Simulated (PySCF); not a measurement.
## Run report: K, atomic calculation

System: K, configuration 1s2 2s2 2p6 3s2 3p6 4p1, multiplicity 2.
Method: unrestricted LDA, aug-cc-pwCVTZ-X2C plus 1 even-tempered diffuse shell per l, spin-free X2C-1e, Gaussian nucleus (PySCF).

The input:
```python
from pyscf import gto, scf, dft, mp, cc
import basis_set_exchange as bse
mol = gto.M(atom="K 0 0 0", charge=0, spin=1, symmetry="D2h",
            basis=gto.basis.parse(bse.get_basis("aug-cc-pwCVTZ-X2C", elements=["K"], fmt="nwchem", augment_diffuse=1)),
            nucmod="G")
mf = dft.UKS(mol, xc="LDA,VWN").sfx2c1e()
mf.irrep_nelec = {'Ag': (3, 3), 'B1u': (2, 2), 'B2u': (3, 2), 'B3u': (2, 2)}
mf.kernel()
```

The script is an equivalent of what the driver set up; the driver started from orbitals of its own, so the log can be shorter than this script's would be, and it computed the properties (radii, ⟨L²⟩, response) afterwards. It held the occupations shell by shell, which the script's counts by irreducible representation don't always enforce.

Hardware: 1 CPU thread, shared host.

Log (extracts):
```
damping factor = 0
level_shift factor = 0
DIIS = <class 'pyscf.scf.diis.CDIIS'>
diis_start_cycle = 1
diis_space = 10
diis_damp = 0
SCF conv_tol = 1e-09
SCF conv_tol_grad = None
number electrons alpha = 10  beta = 9
XC functionals = LDA,VWN
    P. A. M. Dirac.,  Math. Proc. Cambridge Philos. Soc. 26, 376 (1930)
    F. Bloch.,  Z. Phys. 57, 545 (1929)
    S. H. Vosko, L. Wilk, and M. Nusair.,  Can. J. Phys. 58, 1200 (1980)
cycle= 1 E= -600.428263443951  delta_E= -0.0121  |g|= 0.028  |ddm|= 0.507
cycle= 2 E= -600.428353187342  delta_E= -8.97e-05  |g|= 0.00531  |ddm|= 0.0457
cycle= 3 E= -600.428360908096  delta_E= -7.72e-06  |g|= 0.00343  |ddm|= 0.015
cycle= 4 E= -600.428364302845  delta_E= -3.39e-06  |g|= 3.7e-05  |ddm|= 0.00339
cycle= 5 E= -600.428364310936  delta_E= -8.09e-09  |g|= 6.7e-06  |ddm|= 0.000926
cycle= 6 E= -600.428364311019  delta_E= -8.32e-11  |g|= 6.73e-07  |ddm|= 9.46e-05
converged SCF energy = -600.428364311019  <S^2> = 0.75001688  2S+1 = 2.0000169
```

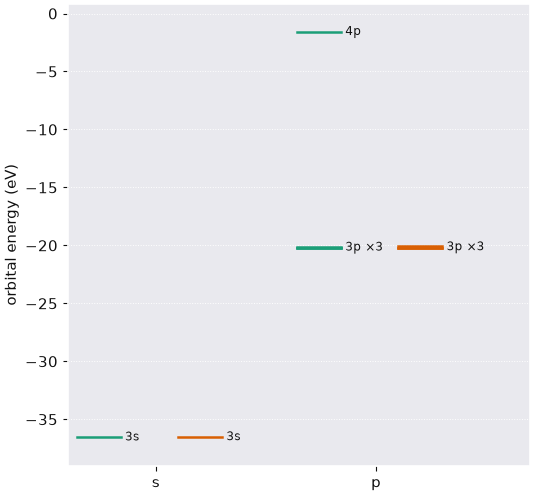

**Figure 1.** Orbital energies of the mean field, from the top down to −36.6 eV, by angular momentum, α spin at the left of each column and β at the right; ×n counts the orbitals under one label. Empty levels that the record names by l alone aren't drawn. The highest filled orbital is 4p α at −1.60 eV, the lowest empty one s α at −3.00 eV.

Results in brief:

```tsv
quantity	value
outcome	converged
total energy	−600.428364 hartree
⟨S²⟩	0.750
⟨L²⟩	2.03
SCF iterations	6
CPU time	0.74 s (integrals apart)
```

Notes:

The driver held the occupations shell by shell, and empty s levels lie below the filled 4p. This is not the ground configuration of the species.
